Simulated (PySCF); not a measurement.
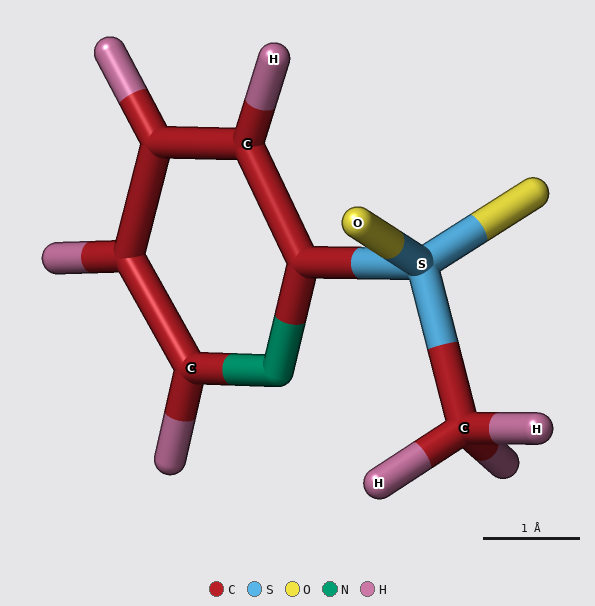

Figure 1. The input geometry (stick view, seen at a tilt). Bond lengths as drawn: C–C 1.39 to 1.40 Å, C–H 1.09 to 1.10 Å, C–N 1.32 to 1.33 Å, C–S 1.78 to 1.80 Å and O–S 1.46 Å.

NMR shielding calculation, with input and output: C$_{6}$H$_{7}$NO$_{2}$S

The run: NMR shielding calculation of C$_{6}$H$_{7}$NO$_{2}$S, SMILES CS(=O)(=O)c1ccccn1. Method and program: GIAO PBE0/pcSseg-1 NMR shielding, non-relativistic, IEF-PCM chloroform (PySCF 2.14.0).

The geometry comes from this level: PBE0-D3(BJ)/def2-SVP. Figures and captions count atoms from 1; the log counts them from 0 in places.

Input file
```
{"job": {"xc": "PBE0", "basis": "pcSseg-1", "solvent": "chloroform", "kind": "nmr", "pop": true}, "charge": 0, "multiplicity": 1}
C     -2.648279     0.666089     0.232573
S     -1.680666    -0.824186     0.253307
O     -2.027385    -1.624797    -0.918258
O     -1.752719    -1.414262     1.587823
C      0.011003    -0.255548     0.021668
C      1.010459    -1.226692     0.072263
C      2.316118    -0.794636    -0.125282
C      2.550850     0.562008    -0.354478
C      1.465851     1.435233    -0.377655
N      0.208759     1.030440    -0.193408
H     -3.679784     0.312852     0.360401
H     -2.344673     1.308798     1.065639
H     -2.517632     1.170734    -0.730467
H      0.761020    -2.272617     0.261077
H      3.144039    -1.507182    -0.099653
H      3.562755     0.939716    -0.512916
H      1.613289     2.506078    -0.552544
```

The first line tells a small driver script what to run in PySCF; the rest is the geometry in Å.

Hardware: 1 CPU thread, shared host.

Command:
```bash
OMP_NUM_THREADS=1 python <driver script> task.json out
```

Log
```
coarse grid: 15720 points
cycle   1  E = -835.1660783408  dE =  2.317e+00  |g| = 1.141e+00  |ddm| = 4.212e+00
cycle   2  E = -834.5736893552  dE =  5.924e-01  |g| = 2.117e+00  |ddm| = 2.723e+00
cycle   3  E = -835.3977887351  dE = -8.241e-01  |g| = 1.675e-01  |ddm| = 1.949e+00
cycle   4  E = -835.4029815364  dE = -5.193e-03  |g| = 9.011e-02  |ddm| = 2.379e-01
cycle   5  E = -835.4047984243  dE = -1.817e-03  |g| = 2.803e-02  |ddm| = 8.783e-02
cycle   6  E = -835.4049843580  dE = -1.859e-04  |g| = 5.435e-03  |ddm| = 2.588e-02
cycle   7  E = -835.4049909272  dE = -6.569e-06  |g| = 1.699e-03  |ddm| = 6.686e-03
final grid: 150008 points
cycle   8  E = -835.4858988745  dE = -2.812e-05  |g| = 1.236e-02  |ddm| = 4.134e-02
cycle   9  E = -835.4858657143  dE =  3.316e-05  |g| = 1.795e-02  |ddm| = 2.628e-02
cycle  10  E = -835.4859304670  dE = -6.475e-05  |g| = 2.596e-03  |ddm| = 1.591e-02
cycle  11  E = -835.4859317664  dE = -1.299e-06  |g| = 2.647e-04  |ddm| = 2.196e-03
cycle  12  E = -835.4859317762  dE = -9.815e-09  |g| = 1.801e-04  |ddm| = 4.065e-04
cycle  13  E = -835.4859317845  dE = -8.360e-09  |g| = 3.257e-05  |ddm| = 1.805e-04
cycle  14  E = -835.4859317847  dE = -2.026e-10  |g| = 1.508e-05  |ddm| = 3.928e-05
```

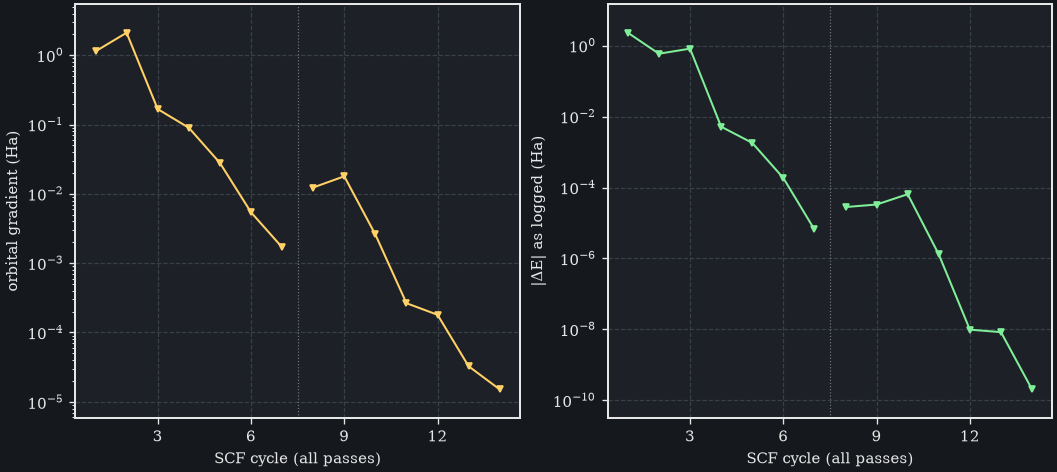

Figure 2. Convergence of the self-consistent field: orbital gradient and size of the energy change against the SCF cycle. The dotted line marks the change from a coarse to the final integration grid. The first 7 cycles use a coarse grid, the final grid takes over at cycle 8, and the field converges after 14 cycles in all.

```
converged SCF energy = -835.4859317847

GIAO shielding tensors (ppm)
atom      isotropic    diamagn.    paramagn.     s11        s22        s33       span
  0 C      143.114     254.418    -111.304    114.646    133.467    181.230     66.584
  1 S      180.776    1052.948    -872.172     37.898    199.225    305.205    267.307
  2 O      111.988     399.962    -287.975     56.789     90.160    189.015    132.226
  3 O      117.619     400.199    -282.580     62.702     92.950    197.205    134.502
  4 C       15.912     265.970    -250.058    -70.077      5.708    112.104    182.181
  5 C       58.358     256.362    -198.004    -47.561     37.719    184.917    232.477
  6 C       38.169     252.693    -214.525    -76.036      8.966    181.576    257.612
  7 C       50.785     258.475    -207.690    -62.539     37.716    177.180    239.719
  8 C       31.100     251.481    -220.381    -72.811     19.702    146.410    219.221
  9 N      -61.804     334.003    -395.807   -339.915   -132.198    286.700    626.615
 10 H       28.071      24.677       3.394     25.220     26.466     32.526      7.306
 11 H       27.933      30.181      -2.248     24.492     25.939     33.368      8.876
 12 H       27.645      30.243      -2.598     23.825     26.042     33.069      9.244
 13 H       23.014      31.992      -8.978     19.306     21.320     28.417      9.111
 14 H       22.919      29.342      -6.423     19.610     22.987     26.158      6.548
 15 H       23.514      29.341      -5.827     20.769     23.468     26.304      5.534
 16 H       22.546      29.997      -7.451     18.215     23.554     25.868      7.654
```

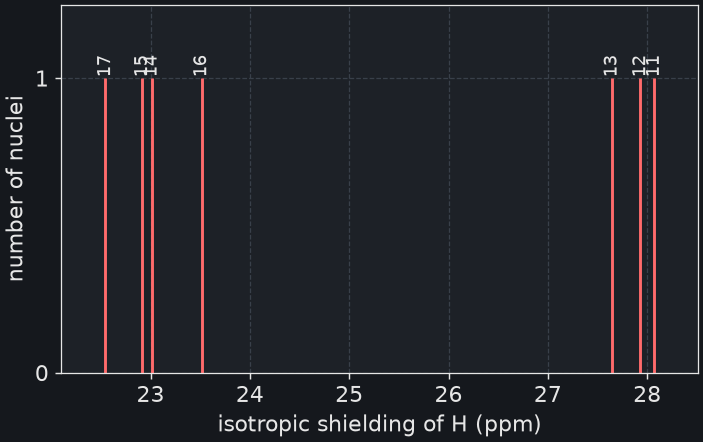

Figure 3. Isotropic shieldings of the hydrogen nuclei in this fixed geometry, labelled by atom number; shielding grows to the right, so chemical shift grows to the left. The least shielded is H17 (22.5 ppm), the most shielded H11 (28.1 ppm).

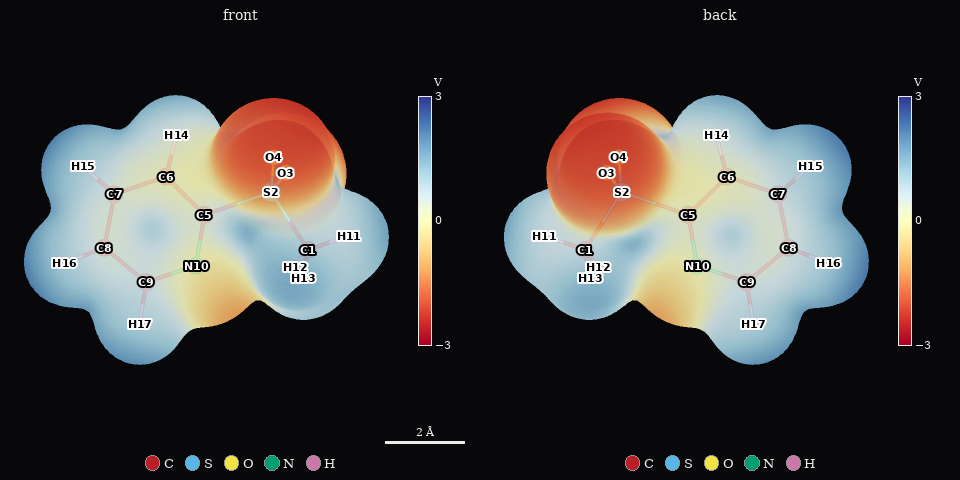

Figure 4. The molecular electrostatic potential painted on the density surface at 0.004 e/bohr³, seen face on and from behind; red is negative and blue positive. Its dipole moment is 5.77 D.

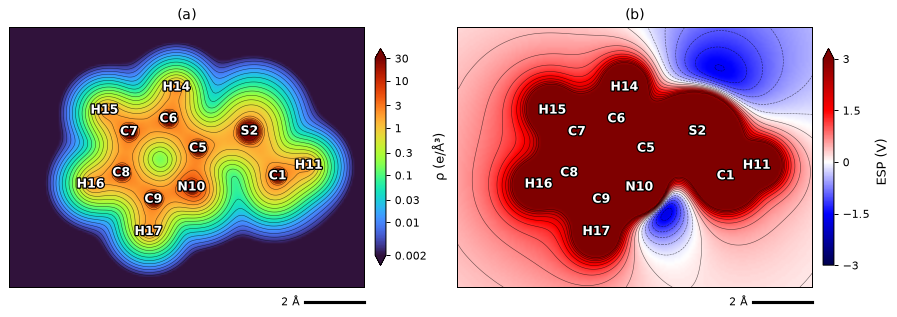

Figure 5. (a) electron density; (b) electrostatic potential on the plane of atoms C6, C7 and H15. C–N (1.32 Å): ρ is about 2.5 e/Å³ halfway. C–S (1.78 Å): ρ is about 1.4 e/Å³ halfway. C–H (1.09 Å): ρ at the midpoint is about 2 e/Å³.

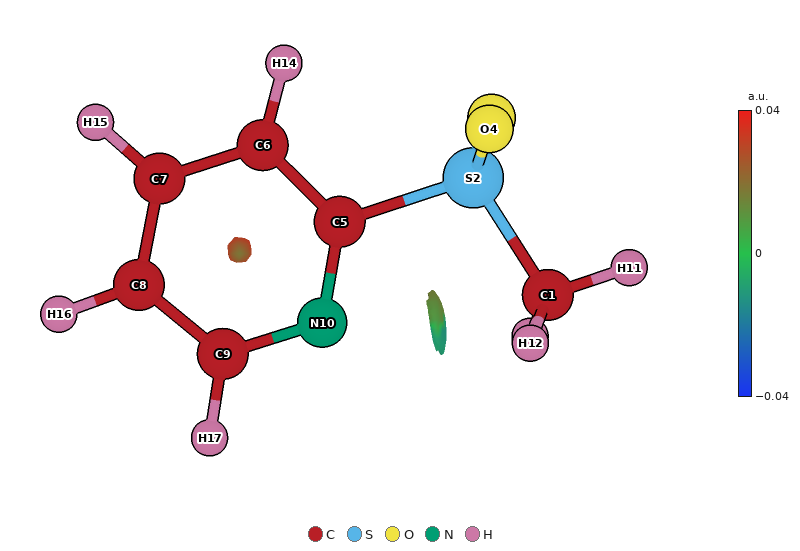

Figure 6. Non-covalent interaction (NCI) plot: the surface where the reduced density gradient is 0.5, for densities under 0.05 a.u., coloured by sign(λ₂)ρ; seen at a tilt.

Summary

| quantity | value |
| --- | --- |
| outcome | converged |
| total energy | −835.485932 hartree |
| HOMO | −7.99 eV |
| LUMO | −1.41 eV |
| dipole moment | 5.77 D |
| isotropic shielding, C | 15.9 to 143.1 ppm |
| isotropic shielding, S | 180.8 ppm |
| isotropic shielding, O | 112.0 to 117.6 ppm |
| isotropic shielding, N | −61.8 ppm |
| isotropic shielding, H | 22.5 to 28.1 ppm |
| wall time | 55 s |
| peak memory | 1.2 GiB |

Hardware: one thread of Arm Neoverse V1. The machine was shared with other jobs.
